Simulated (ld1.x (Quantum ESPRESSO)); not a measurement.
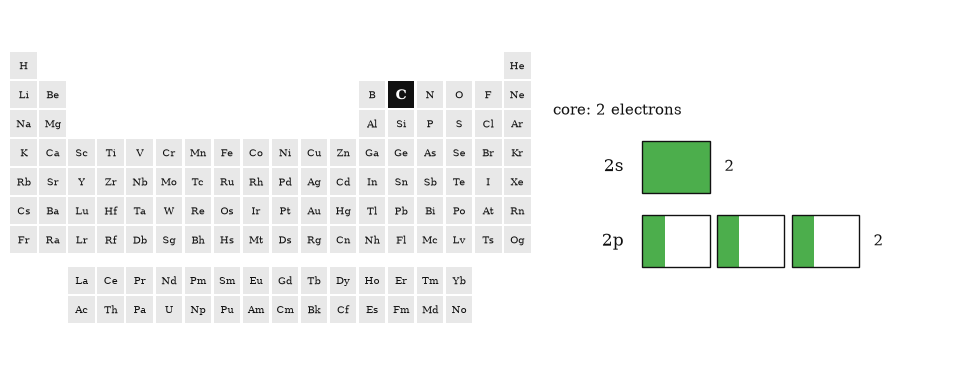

Fig. 1: Left, the place of carbon in the periodic table; right, the valence shells of the reference configuration: a box for each of the 2l + 1 orbitals, shaded by the share of the shell that is filled, with the electron count at the right.

# Run report: C, pseudopotential generation (part 1 of 2)

System: carbon (C, Z = 6), core [He], reference valence 2s2 2p2, valence charge 4.
Method: TM potential, LDA (PZ), scalar-relativistic, made with ld1.x (Quantum ESPRESSO) 7.5.

Input file:
```
 &input
   title='C', zed=6., rel=1, dft='PZ', iswitch=3,
   config='[He] 2s2 2p2 3d-2',
   nld=3, rlderiv=1.90, eminld=-3.0, emaxld=5.0, deld=0.02
 /
 &inputp
   pseudotype=2, tm=.true., lloc=-1, rcloc=0.60,
   nlcc=.true., new_core_ps=.true., rcore=0.85,
   file_pseudopw='C.UPF', file_wfcaegen='ae.wfc', file_wfcncgen='nc.wfc', file_beta='beta', file_chi='chi'
 /
3
2S  1  0   2.00   0.00  0.80  0.80  0.0
2P  2  1   2.00   0.00  1.35  1.35  0.0
3D  3  2  -2.00  -0.10  1.72  1.72  0.0
 &test
   configts(1)='2s2 2p2'
 /
```

Input of the test run:
```
 &input
   title='C', zed=6., rel=1, dft='PZ', iswitch=2,
   config='[He] 2s2 2p2 3d-2'
 /
 &test
   file_pseudo='C.UPF', nconf=10,
   configts(1)='2s2 2p2',
   configts(2)='2s2 2p1',
   configts(3)='2s2 2p0',
   configts(4)='2s1 2p0',
   configts(5)='2s2 2p1.5',
   configts(6)='2s1 2p3',
   configts(7)='2s1 2p2',
   configts(8)='2s2 2p2.3',
   configts(9)='2s2 2p2', lsdts(9)=1,
   configts(10)='2s2 2p1', lsdts(10)=1
 /
```

Command:
```bash
ld1.x < C.in > C.out
```

Output:
```
     Program LD1 v.7.5
     --------------------------- All-electron run ----------------------------

     C
     scalar relativistic calculation

     atomic number is  6.00
     dft =PZ   lsd =0 sic =0 latt =0  beta=0.20 tr2=1.0E-14
     Exchange-correlation= PZ
                           (   1   1   0   0   0   0   0)
     mesh =1073 r(mesh) = 100.30751 a.u. xmin = -7.00 dx = 0.01250
     1 Ry =  13.60569312 eV, c = 137.03599908

     n l     nl                  e(Ry)          e(Ha)          e(eV)
     1 0     1S 1( 2.00)       -19.9045        -9.9522      -270.8145
     2 0     2S 1( 2.00)        -1.0028        -0.5014       -13.6439
     2 1     2P 1( 2.00)        -0.3984        -0.1992        -5.4201

     final scf error:  4.8E-15 reached in  19 iterations

     Etot =     -74.880852 Ry,     -37.440426 Ha,   -1018.805888 eV

     Ekin =      74.467893 Ry,      37.233946 Ha,    1013.187298 eV
     Encl =    -175.155012 Ry,     -87.577506 Ha,   -2383.105341 eV
     Eh   =      35.264635 Ry,      17.632317 Ha,     479.799801 eV
     Exc  =      -9.458368 Ry,      -4.729184 Ha,    -128.687646 eV

     normalization and overlap integrals

     s(1S/1S) =  1.000000  <r> =   0.2727  <r2> =    0.1008  r(max) =   0.1752
     s(2S/2S) =  1.000000  <r> =   1.5829  <r2> =    3.0397  r(max) =   1.2162
     s(2P/2P) =  1.000000  <r> =   1.7944  <r2> =    4.2270  r(max) =   1.1862

     ------------------------ End of All-electron run ------------------------

     --------------------- Generating NC pseudopotential ---------------------

      Generating local potential from pseudized AE potential:
      Matching radius rcloc =   0.6000

      Local pseudo, rcloc= 0.596 Estimated cut-off energy=    65.61 Ry

      Computing core charge for nlcc:

       r > 0.86 : true rho core
      Core charge pseudized with two Bessel functions
      Integrated core pseudo-charge :   0.32

      Wfc   2S  rcut= 0.805  Using Troullier-Martins method

      Wfc   2P  rcut= 1.361  Using Troullier-Martins method

      Wfc   3D  rcut= 1.704  Using Troullier-Martins method

     ------------------- End of pseudopotential generation -------------------

     --------------------------- All-electron run ----------------------------

     C
     scalar relativistic calculation

     atomic number is  6.00
     dft =PZ   lsd =0 sic =0 latt =0  beta=0.20 tr2=1.0E-14
     Exchange-correlation= PZ
                           (   1   1   0   0   0   0   0)
     mesh =1073 r(mesh) = 100.30751 a.u. xmin = -7.00 dx = 0.01250
     1 Ry =  13.60569312 eV, c = 137.03599908

     n l     nl                  e(Ry)          e(Ha)          e(eV)
     1 0     1S 1( 2.00)       -19.9045        -9.9522      -270.8145
     2 0     2S 1( 2.00)        -1.0028        -0.5014       -13.6439
     2 1     2P 1( 2.00)        -0.3984        -0.1992        -5.4201

     final scf error:  4.8E-15 reached in  19 iterations

     Etot =     -74.880852 Ry,     -37.440426 Ha,   -1018.805888 eV

     Ekin =      74.467893 Ry,      37.233946 Ha,    1013.187298 eV
     Encl =    -175.155012 Ry,     -87.577506 Ha,   -2383.105341 eV
     Eh   =      35.264635 Ry,      17.632317 Ha,     479.799801 eV
     Exc  =      -9.458368 Ry,      -4.729184 Ha,    -128.687646 eV

     normalization and overlap integrals

     s(1S/1S) =  1.000000  <r> =   0.2727  <r2> =    0.1008  r(max) =   0.1752
     s(2S/2S) =  1.000000  <r> =   1.5829  <r2> =    3.0397  r(max) =   1.2162
     s(2P/2P) =  1.000000  <r> =   1.7944  <r2> =    4.2270  r(max) =   1.1862

     ------------------------ End of All-electron run ------------------------

     Computing logarithmic derivative in   1.89555
     Computing logarithmic derivative in   1.89555
     Computing the partial wave expansion
     R is outside the sphere for l=    0 j= 0.00
     R is outside the sphere for l=    1 j= 0.00
     R is outside the sphere for l=    2 j= 0.00

     ---------------------- Testing the pseudopotential ----------------------

     C
     scalar relativistic calculation

     atomic number is  6.00   valence charge is  4.00
     dft =PZ   lsd =0 sic =0 latt =0  beta=0.20 tr2=1.0E-14
     mesh =1073 r(mesh) = 100.30751 xmin = -7.00 dx = 0.01250

     n l     nl             e AE (Ry)        e PS (Ry)    De AE-PS (Ry)
     1 0     2S   1( 2.00)       -1.00281       -1.00280       -0.00001
     2 1     2P   1( 2.00)       -0.39837       -0.39837        0.00000

     eps = 4.9E-16  iter =  4

     Etot =     -74.880852 Ry,     -37.440426 Ha,   -1018.805888 eV
     Etotps =   -11.074389 Ry,      -5.537195 Ha,    -150.674741 eV

     Ekin =       6.427686 Ry,       3.213843 Ha,      87.453119 eV
     Encl =     -24.589942 Ry,     -12.294971 Ha,    -334.563205 eV
     Ehrt =       8.727164 Ry,       4.363582 Ha,     118.739114 eV
     Ecxc =      -3.216933 Ry,      -1.608467 Ha,     -43.768606 eV
     (Ecc =      -0.325861 Ry,      -0.162931 Ha,      -4.433566 eV)
     Epseu=       1.577636 Ry,       0.788818 Ha,      21.464837 eV

     ---------------------- End of pseudopotential test ----------------------
```

Output of the test run (extracts):
```
     ---------------------- Testing the pseudopotential ----------------------

     C
     scalar relativistic calculation

     atomic number is  6.00   valence charge is  4.00
     dft =PZ   lsd =0 sic =0 latt =0  beta=0.20 tr2=1.0E-14
     mesh =1073 r(mesh) = 100.30751 xmin = -7.00 dx = 0.01250

     n l     nl             e AE (Ry)        e PS (Ry)    De AE-PS (Ry)
     1 0     2S   1( 2.00)       -1.00281       -1.00280       -0.00001
     2 1     2P   1( 2.00)       -0.39837       -0.39837        0.00000

     eps = 6.0E-16  iter =  4

     Etot =     -74.880852 Ry,     -37.440426 Ha,   -1018.805888 eV
     Etotps =   -11.074389 Ry,      -5.537195 Ha,    -150.674739 eV

     Ekin =       6.427686 Ry,       3.213843 Ha,      87.453122 eV
     Encl =     -24.589942 Ry,     -12.294971 Ha,    -334.563208 eV
     Ehrt =       8.727164 Ry,       4.363582 Ha,     118.739115 eV
     Ecxc =      -3.216933 Ry,      -1.608467 Ha,     -43.768606 eV
     (Ecc =      -0.325861 Ry,      -0.162931 Ha,      -4.433566 eV)
     Epseu=       1.577636 Ry,       0.788818 Ha,      21.464837 eV

     ---------------------- End of pseudopotential test ----------------------

     ---------------------- Testing the pseudopotential ----------------------

     C
     scalar relativistic calculation

     atomic number is  6.00   valence charge is  4.00
     dft =PZ   lsd =0 sic =0 latt =0  beta=0.20 tr2=1.0E-14
     mesh =1073 r(mesh) = 100.30751 xmin = -7.00 dx = 0.01250

     n l     nl             e AE (Ry)        e PS (Ry)    De AE-PS (Ry)
     1 0     2S   1( 2.00)       -1.88207       -1.88138       -0.00069
     2 1     2P   1( 1.00)       -1.25846       -1.25660       -0.00186

     eps = 8.0E-15  iter =  6

     Etot =     -74.073263 Ry,     -37.036632 Ha,   -1007.818092 eV
     Etotps =   -10.267382 Ry,      -5.133691 Ha,    -139.694845 eV
     dEtot_ae =       0.807588 Ry
     dEtot_ps =       0.807007 Ry,   Delta E=       0.000581 Ry

     Ekin =       4.962102 Ry,       2.481051 Ha,      67.512841 eV
     Encl =     -20.117289 Ry,     -10.058644 Ha,    -273.709659 eV
     Ehrt =       5.511666 Ry,       2.755833 Ha,      74.990038 eV
     Ecxc =      -2.564326 Ry,      -1.282163 Ha,     -34.889435 eV
     (Ecc =      -0.325861 Ry,      -0.162931 Ha,      -4.433566 eV)
     Epseu=       1.940465 Ry,       0.970232 Ha,      26.401371 eV

     ---------------------- End of pseudopotential test ----------------------

     ---------------------- Testing the pseudopotential ----------------------

     C
     scalar relativistic calculation

     atomic number is  6.00   valence charge is  4.00
     dft =PZ   lsd =0 sic =0 latt =0  beta=0.20 tr2=1.0E-14
     mesh =1073 r(mesh) = 100.30751 xmin = -7.00 dx = 0.01250

     n l     nl             e AE (Ry)        e PS (Ry)    De AE-PS (Ry)
     1 0     2S   1( 2.00)       -2.95260       -2.94668       -0.00592  !
     2 1     2P   1( 0.00)       -2.34072       -2.32896       -0.01176  !

     eps = 9.9E-17  iter =  8

     Etot =     -72.290231 Ry,     -36.145115 Ha,    -983.558698 eV
     Etotps =    -8.490036 Ry,      -4.245018 Ha,    -115.512819 eV
     dEtot_ae =       2.590621 Ry
     dEtot_ps =       2.584353 Ry,   Delta E=       0.006267 Ry

     Ekin =       2.293285 Ry,       1.146643 Ha,      31.201739 eV
     Encl =     -14.148398 Ry,      -7.074199 Ha,    -192.498757 eV
     Ehrt =       2.636943 Ry,       1.318471 Ha,      35.877431 eV
     Ecxc =      -1.769394 Ry,      -0.884697 Ha,     -24.073831 eV
     (Ecc =      -0.325861 Ry,      -0.162931 Ha,      -4.433566 eV)
     Epseu=       2.497528 Ry,       1.248764 Ha,      33.980600 eV

     ---------------------- End of pseudopotential test ----------------------

     ---------------------- Testing the pseudopotential ----------------------

     C
     scalar relativistic calculation

     atomic number is  6.00   valence charge is  4.00
     dft =PZ   lsd =0 sic =0 latt =0  beta=0.20 tr2=1.0E-14
     mesh =1073 r(mesh) = 100.30751 xmin = -7.00 dx = 0.01250

     n l     nl             e AE (Ry)        e PS (Ry)    De AE-PS (Ry)
     1 0     2S   1( 1.00)       -4.10639       -4.09476       -0.01164  !
     2 1     2P   1( 0.00)       -3.53383       -3.50915       -0.02468  !

     eps = 3.6E-15  iter =  7

     Etot =     -68.764525 Ry,     -34.382263 Ha,    -935.589027 eV
     Etotps =    -4.973054 Ry,      -2.486527 Ha,     -67.661852 eV
     dEtot_ae =       6.116326 Ry
     dEtot_ps =       6.101335 Ry,   Delta E=       0.014992 Ry

     Ekin =       1.295754 Ry,       0.647877 Ha,      17.629626 eV
     Encl =      -7.504961 Ry,      -3.752481 Ha,    -102.110197 eV
     Ehrt =       0.700065 Ry,       0.350032 Ha,       9.524870 eV
     Ecxc =      -0.976294 Ry,      -0.488147 Ha,     -13.283160 eV
     (Ecc =      -0.325861 Ry,      -0.162931 Ha,      -4.433566 eV)
     Epseu=       1.512382 Ry,       0.756191 Ha,      20.577010 eV

     ---------------------- End of pseudopotential test ----------------------

     ---------------------- Testing the pseudopotential ----------------------

     C
     scalar relativistic calculation

     atomic number is  6.00   valence charge is  4.00
     dft =PZ   lsd =0 sic =0 latt =0  beta=0.20 tr2=1.0E-14
     mesh =1073 r(mesh) = 100.30751 xmin = -7.00 dx = 0.01250

     n l     nl             e AE (Ry)        e PS (Ry)    De AE-PS (Ry)
     1 0     2S   1( 2.00)       -1.41471       -1.41463       -0.00008
     2 1     2P   1( 1.50)       -0.79726       -0.79682       -0.00044

     eps = 1.5E-15  iter =  6

     Etot =     -74.584754 Ry,     -37.292377 Ha,   -1014.777269 eV
     Etotps =   -10.778365 Ry,      -5.389183 Ha,    -146.647129 eV
     dEtot_ae =       0.296098 Ry
     dEtot_ps =       0.296024 Ry,   Delta E=       0.000074 Ry

     Ekin =       5.839692 Ry,       2.919846 Ha,      79.453061 eV
     Encl =     -22.556750 Ry,     -11.278375 Ha,    -306.900220 eV
     Ehrt =       7.119596 Ry,       3.559798 Ha,      96.867034 eV
     Ecxc =      -2.914802 Ry,      -1.457401 Ha,     -39.657904 eV
     (Ecc =      -0.325861 Ry,      -0.162931 Ha,      -4.433566 eV)
     Epseu=       1.733899 Ry,       0.866950 Ha,      23.590901 eV

     ---------------------- End of pseudopotential test ----------------------

     ---------------------- Testing the pseudopotential ----------------------

     C
     scalar relativistic calculation

     atomic number is  6.00   valence charge is  4.00
     dft =PZ   lsd =0 sic =0 latt =0  beta=0.20 tr2=1.0E-14
     mesh =1073 r(mesh) = 100.30751 xmin = -7.00 dx = 0.01250

     n l     nl             e AE (Ry)        e PS (Ry)    De AE-PS (Ry)
     1 0     2S   1( 1.00)       -1.03516       -1.03420       -0.00096
     2 1     2P   1( 3.00)       -0.42814       -0.42842        0.00028

     eps = 6.5E-15  iter =  7

     Etot =     -74.275108 Ry,     -37.137554 Ha,   -1010.564331 eV
     Etotps =   -10.469258 Ry,      -5.234629 Ha,    -142.441512 eV
     dEtot_ae =       0.605743 Ry
     dEtot_ps =       0.605131 Ry,   Delta E=       0.000612 Ry

     Ekin =       8.039662 Ry,       4.019831 Ha,     109.385178 eV
     Encl =     -24.545954 Ry,     -12.272977 Ha,    -333.964718 eV
     Ehrt =       8.589298 Ry,       4.294649 Ha,     116.863354 eV
     Ecxc =      -3.180920 Ry,      -1.590460 Ha,     -43.278624 eV
     (Ecc =      -0.325861 Ry,      -0.162931 Ha,      -4.433566 eV)
     Epseu=       0.628656 Ry,       0.314328 Ha,       8.553298 eV

     ---------------------- End of pseudopotential test ----------------------
```

(Continued in part 2.) Outcome of the run: generated.

Run time: the run behind this took 0.74 s on one thread (processor not recorded).
